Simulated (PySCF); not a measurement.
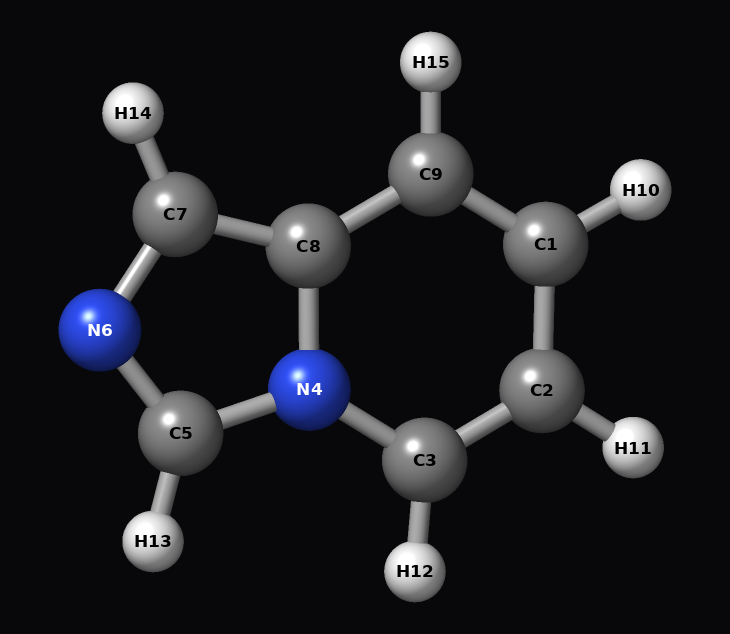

Every bond is drawn as one stick. Computed geometry: PBE0-D3(BJ)/def2-SVP optimisation. No frequency run is at hand to confirm it as a minimum. Method: PBE0/pcSseg-1 (PySCF 2.14.0).

List the Mayer bond orders of C1–C2, C1–C9, C2–C3, C3–N4, N4–C5, N4–C8, C5–N6, N6–C7, C7–C8, C8–C9 (bonds between heavy atoms, one of each equivalent set).

```
 bond  Mayer order  length (Å)
C1–C2         1.22       1.430
C1–C9         1.61       1.368
C2–C3         1.63       1.360
C3–N4         1.04       1.374
N4–C5         1.14       1.366
N4–C8         0.97       1.403
C5–N6         1.55       1.315
N6–C7         1.39       1.353
C7–C8         1.41       1.391
C8–C9         1.16       1.417
```

The PBE0/pcSseg-1 NMR shielding run behind this (15 atoms in its input) took 22 s of wall time on one thread (processor not recorded).
